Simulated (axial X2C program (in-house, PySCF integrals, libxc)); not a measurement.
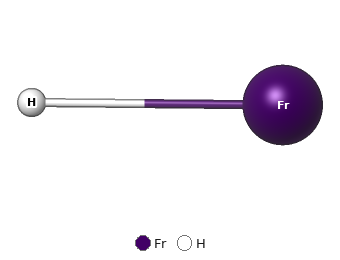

The molecule at the reference distance of 3.590 Å.

Run report: FrH⁺, relativistic diatomic calculation

FrH⁺, single determinant with M_S = 1/2 and |Λ| = 0. Computed at this level: PBE0, spin-free X2C-1e, Fr dyall-cv3z, H dyall-v3z (cores contracted) (axial X2C program (in-house, PySCF integrals, libxc)).

Input file:
```
{"zs": [87, 1], "q": 1, "bas": ["dyall-cv3z", "dyall-v3z"], "levels": ["PBE0", "HF", "PBEsol"], "cc": true, "r0": 2.55, "thr": -2.0, "nmax": 90, "npts": 10, "nst": 2, "ntry": 6}
```

The line is the task of a batch: nuclear charges, charge, bases, the levels to run, a first guess of the distance and further settings. This report covers PBE0 without spin-orbit coupling. The log is that of the reference distance 3.59 Å, started from orbitals converged before.

Hardware: 1 thread of AMD EPYC (Zen 3), 24 GiB of memory available, shared host.

Launched within a batch (the task file carries these settings):
```bash
python <driver script> task.json out
```

Log:
```
spin-free X2C-1e  PBE0
basis functions 198  fitting functions 1021  grid points 5082
iter        total energy     max residual
   1     -24265.667014550     1.24e-05
   2     -24265.667014550     1.05e-05
converged
one-electron -33064.15303481  Coulomb 9224.52320380  exact exchange -108.09496857  xc functional -330.76628666  nuclear repulsion 12.82407169
```

The points of the curve:

```csv
R (Å),E (hartree),"dipole (D; origin at the first atom, positive when the second is positive)",highest filled (eV),lowest empty (eV)
3.123,−24265.666403,0.38,−13.70,−5.64
3.267,−24265.666782,0.37,−13.54,−5.46
3.375,−24265.666931,0.35,−13.42,−5.38
3.482,−24265.667000,0.33,−13.30,−5.33
3.590,−24265.667015,0.32,−13.18,−5.29
3.716,−24265.666986,0.30,−13.05,−5.27
3.841,−24265.666928,0.27,−12.92,−5.25
4.003,−24265.666831,0.25,−12.77,−5.24
4.200,−24265.666705,0.22,−12.59,−5.24
4.487,−24265.666535,0.18,−12.37,−5.25
```

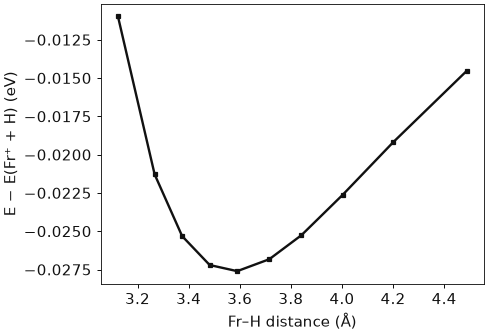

Energy at 10 bond lengths, for one set of occupations held fixed; the line joins the points. A polynomial of degree 6 through 9 points gives rₑ = 3.572 Å, ωₑ = 157.0 cm⁻¹, ωₑxₑ = 27 cm⁻¹ and Bₑ = 1.317 cm⁻¹. The minimum lies 0.03 eV below Fr⁺ + H, each computed as one determinant at the same level.

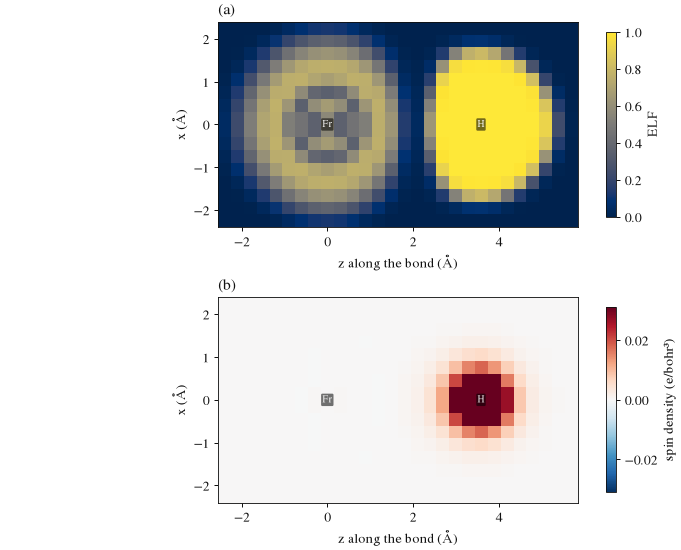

(a) electron localisation function; (b) spin density, in a plane that holds the axis, at 3.59 Å, on points 0.3 Å apart (one half computed, the other mirrored); the structure near the nuclei is finer than these points.

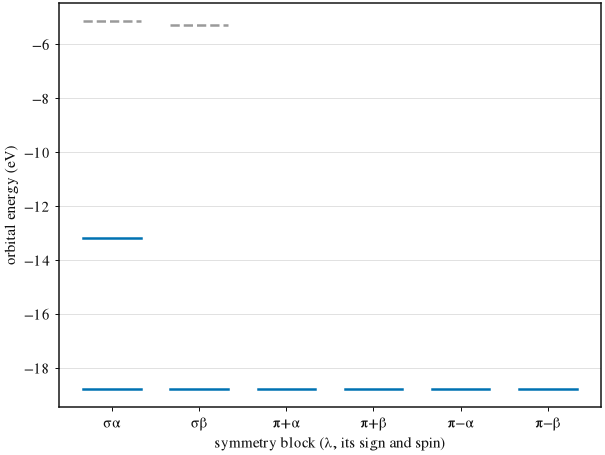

Orbital energies near the frontier at 3.59 Å, filled (solid) and empty (dashed); a label such as π−α means λ = −1 and α spin. The highest filled orbital (σα; 92 % H s, 3 % Fr p) lies at −13.18 eV, the lowest empty one (σβ; 95 % Fr s, 4 % H s) at −5.29 eV.

Results in brief:

| quantity | value |
| --- | --- |
| outcome | converged |
| bond length rₑ | 3.572 Å |
| ωₑ | 157.0 cm⁻¹ |
| energy at the minimum | −24265.66701 hartree |
| depth below the fragments | 0.03 eV |
| largest ⟨S²⟩ along the curve | 0.75 |
| wall time | 4.5 s |
| peak memory | 0.45 GiB |
